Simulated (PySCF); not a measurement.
# MP2/pc-0 run of C4H7N (N-methylpropargylamine)

Aim: the vertical ionisation energy of C4H7N (N-methylpropargylamine) at MP2/pc-0, from 2 runs. 

The calculation is run with PySCF 2.14.0.

## (1) The structure to begin with

C4H7N: 12 atoms, total charge 0, spin state singlet. As SMILES, `C#CCNC`. The shape is that of a PBE0-D4/def2-TZVP optimisation. This is a higher conformer, about 7 kJ/mol above the lowest found by a separate search.

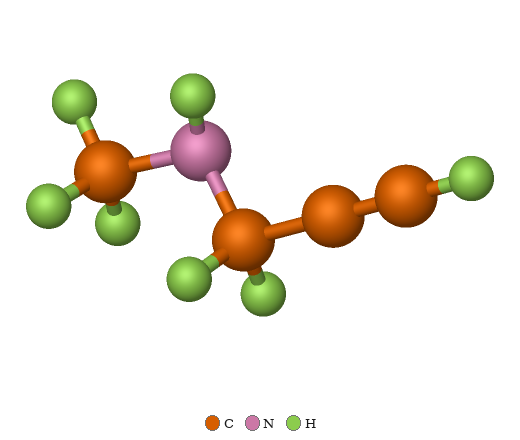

Viewed from a chosen angle; carbon orange, nitrogen pink, hydrogen green.

## (2) The energy at MP2/pc-0

Input file job.py:

```python
from pyscf import gto, mp

molecule = gto.Mole()
molecule.atom = '''
C     -5.247014     1.671841     0.639672
C     -3.094049     1.336792     0.013417
C     -0.467329     0.951099    -0.694852
N      0.551800    -1.357390     0.373221
C      3.231621    -1.612314    -0.086549
H     -7.163385     1.958323     1.177488
H     -0.334104     0.830346    -2.759567
H      0.619641     2.648829    -0.144564
H      0.182170    -1.402366     2.248774
H      3.933276    -3.315336     0.839983
H      4.365078     0.008693     0.572209
H      3.567803    -1.823208    -2.115170
'''
molecule.verbose = 3
molecule.max_memory = 1860
molecule.charge = 0
molecule.unit = 'bohr'
molecule.spin = 0
molecule.basis = 'pc-0'
molecule.build()

mf = molecule.RHF()
mf.conv_tol = 1e-10
mf.kernel()
if not mf.converged:
    mf = mf.newton().run(mf.mo_coeff, mf.mo_occ)

pt = mp.MP2(mf, frozen=5).run()
energy = pt.e_tot
print('E(%s) = %.9f' % ('MP2', energy))
```

Run with:

```console
$ OMP_NUM_THREADS=1 python job.py
```

Output:

```text
converged SCF energy = -209.318041322929
E(RMP2) = -209.747365504434  E_corr = -0.429324181505148
E(SCS-RMP2) = -209.747106844668  E_corr = -0.429065521738859
E(MP2) = -209.747365504
```

Run time: 1.2 s. Hardware: 1 thread of Arm Neoverse V1, shared host; peak memory 0.14 GiB.

## (3) The doublet cation, same level

Input file input.py:

```python
from pyscf import gto, mp

mol = gto.Mole()
mol.atom = '''
C     -2.776600     0.884700     0.338500
C     -1.637300     0.707400     0.007100
C     -0.247300     0.503300    -0.367700
N      0.292000    -0.718300     0.197500
C      1.710100    -0.853200    -0.045800
H     -3.790700     1.036300     0.623100
H     -0.176800     0.439400    -1.460300
H      0.327900     1.401700    -0.076500
H      0.096400    -0.742100     1.190000
H      2.081400    -1.754400     0.444500
H      2.309900     0.004600     0.302800
H      1.888000    -0.964800    -1.119300
'''
mol.verbose = 3
mol.basis = 'pc-0'
mol.charge = 1
mol.spin = 1
mol.max_memory = 1860
mol.build()

mf = mol.UHF()
mf.conv_tol = 1e-10
mf.kernel()
if not mf.converged:
    mf = mf.newton().run(mf.mo_coeff, mf.mo_occ)

pt = mp.MP2(mf, frozen=5).run()
e_final = pt.e_tot
print('Final energy', e_final)
```

Run with:

```console
$ OMP_NUM_THREADS=1 python input.py
```

Output:

```text
converged SCF energy = -209.029826334422  <S^2> = 0.76462556  2S+1 = 2.0145725
E(UMP2) = -209.436758479805  E_corr = -0.40693214538331
E(SCS-UMP2) = -209.43674503158  E_corr = -0.406918697157737
Final energy -209.43675847980512
```

It took 1.6 s on 1 thread of Arm Neoverse V1, shared host; peak memory 0.14 GiB.

## (4) Summary of results

At MP2/pc-0, 5 core orbitals frozen:

```
                                                                  quantity          value
                                               singlet C4H7N: total energy  -209.74737 Eh
                       singlet C4H7N: dipole moment (Hartree–Fock density)         1.59 D
                        singlet C4H7N: HOMO energy (Hartree–Fock orbitals)      -10.07 eV
                        singlet C4H7N: LUMO energy (Hartree–Fock orbitals)        5.44 eV
                      singlet C4H7N: HOMO–LUMO gap (Hartree–Fock orbitals)       15.51 eV
                singlet C4H7N: correlation energy (5 core orbitals frozen)     -429.3 mEh
                                              doublet cation: total energy  -209.43676 Eh
doublet cation: HOMO energy (Hartree–Fock orbitals) (highest over α and β)      -15.67 eV
 doublet cation: LUMO energy (Hartree–Fock orbitals) (lowest over α and β)       -5.61 eV
               doublet cation: correlation energy (5 core orbitals frozen)     -406.9 mEh
                         doublet cation: ⟨S²⟩ of the reference determinant          0.765
                        vertical ionisation energy (to the doublet cation)       8.452 eV
```

**Reading.** The vertical ionisation energy comes to 8.45 eV (195 kcal/mol). Mulliken charges (singlet C4H7N) of the mean-field density run from -0.59 on N4 to +0.28 on H9. Mulliken charges (doublet cation) of the mean-field density run from -0.48 on C5 to +0.42 on H9; they depend strongly on the basis.
